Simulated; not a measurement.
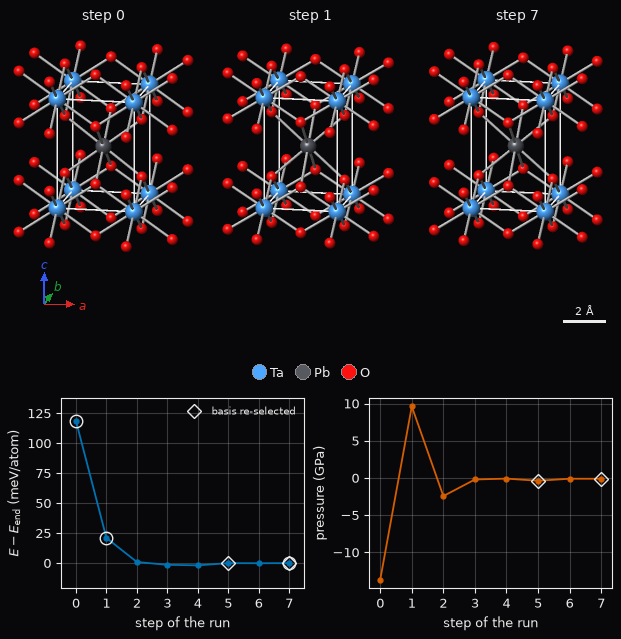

Frames of a relaxation of solid TaPbO$_{4}$ (a generated structure, set up in P4/mmm) (coarse preliminary run), marked on the history of the run. Style: ball-and-stick. Shown: the cell of the calculation, slightly off an axis.

All numbers below come from an electronic-structure code, DFT PBE, scalar-relativistic, plane waves, PAW.

Input file:
```yaml
crystal:
  lattice:
    - [3.75311706, 0.0, 0.0]
    - [0.0, 3.75311706, 0.0]
    - [0.0, 0.0, 5.39323114]
  atoms:
    - { symbol: Ta, position: [0.0, 0.0, 0.0] }
    - { symbol: Pb, position: [0.5, 0.5, 0.5] }
    - { symbol: O, position: [0.5, 0.0, 0.76314598] }
    - { symbol: O, position: [0.0, 0.5, 0.23685402] }
    - { symbol: O, position: [0.5, 0.0, 0.23685402] }
    - { symbol: O, position: [0.0, 0.5, 0.76314598] }
basis:
  ecutwfc: 420
kpoints:
  mp_grid: { grid: [4, 4, 4] }
hamiltonian:
  xc: pbe
scf:
  occupations: { method: gaussian, width: 0.1 }
  lower_state_search: "off"
output:
  forces: true
  stress: true
  eigenvalues: true
relax:
  adjacent_minimum: "off"
  f_tol: 0.04
  max_steps: 70
  cell: { stress_tol: 0.4 }
```

Run as
```bash
dft run input.yaml --threads 1 --pin off --max-ram 2560MiB --backend cpu --events-out ev --progress --plain --runs-dir out
```

> What happens along the run?

The largest moves relative to the cell, 0.12 Å, are those of O3, O4, O5 and O6. O3 goes along +c. Pb and Ta stay in place. The drawn cell changes as follows: a = b 3.753 → 3.618 Å (−3.6 %), c 5.393 → 5.471 Å (+1.4 %); the volume changes by −5.7 %. Near-neighbour distances that change, for instance: Ta1–O3 2.270 → 2.158 Å, Pb2–O3 2.353 → 2.388 Å. Among the angles between lasting bonds that change: Pb2–O6–Pb2 105.8° → 98.5°, Ta1–O6–Ta1 111.5° → 113.9°. The space group stays P4/mmm (No. 123). Over 5 accepted moves (7 points after the start) the energy falls by 119 meV per atom. The largest force component goes from 1.8 to 0.0054 eV/Å. The pressure goes from −13.68 to −0.10 GPa. At 2 points the geometry stayed and the basis and grid were re-selected for the new cell (energy shift of 1.9 meV per atom at most each time). Energy changes below include the shifts from bases selected anew. From step 0 to 1: O atoms move most (0.16 Å), volume −8.5 %, energy −97.7 meV per atom. From step 1 to 7: O atoms move most (0.04 Å), volume +3.0 %, energy −21.0 meV per atom.

Limits of the set-up: the k-point mesh may be coarse for a cell with partly filled bands; an odd number of electrons was run without spin polarisation, which fails if the electron would localise.

Timing: the PBE cell relaxation behind this (6 atoms in its input) took 50 s of wall time on one thread of Intel Xeon at 2.5 GHz (Skylake/Cascade Lake), with a peak memory of 0.41 GiB. The host was shared, and the program was a development build.
